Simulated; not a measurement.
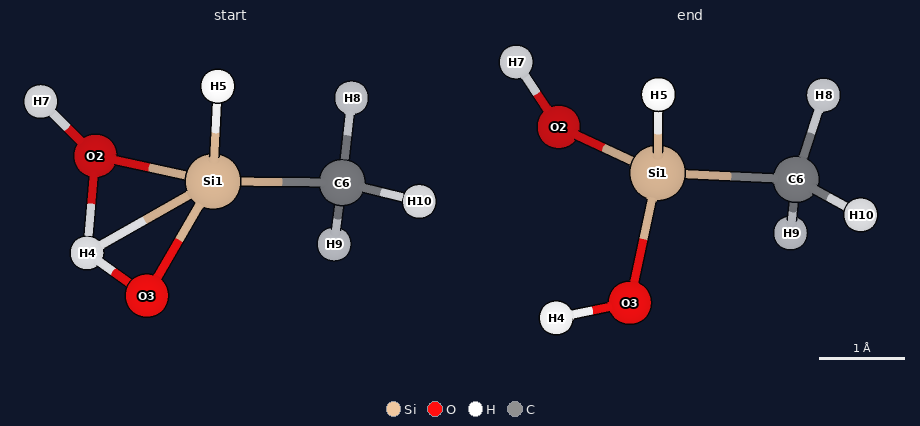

The structure of CH$_{6}$O$_{2}$Si (started from a transition state, displaced along its imaginary mode) before (left) and after (right) a relaxation, at one scale.

Style: ball-and-stick. Shown at a tilt.

Level of theory: RKS PBE0-D4/def2-TZVP. Settings: force threshold 0.005 eV/Å; at most 200 steps.

Describe what moved and what it gained.

Over 28 geometry steps the energy falls by 37.0 kcal/mol. Largest force component: 2.3 eV/Å at the start, 0.001 eV/Å at the end. The atom that moves furthest after the best rigid fit is H4 (1.20 Å). By element the largest moves are H 1.20 Å, O 0.42 Å, Si 0.31 Å, C 0.09 Å. Among the contacts that change: O2–H4 1.353 → 2.932 Å, Si1–H4 1.739 → 2.253 Å, O3–H4 1.113 → 0.958 Å, Si1–O2 1.748 → 1.649 Å. Among the angles between lasting bonds that change: Si1–O3–H4 77.2° → 117.7°, O2–Si1–O3 84.2° → 110.5°, O3–Si1–C6 122.1° → 105.8°. Among other motions, groups turn about Si1–O3 by about 50°. The run took 55 s on 4 threads of Intel Xeon @ 2.70GHz, with other jobs on the host.
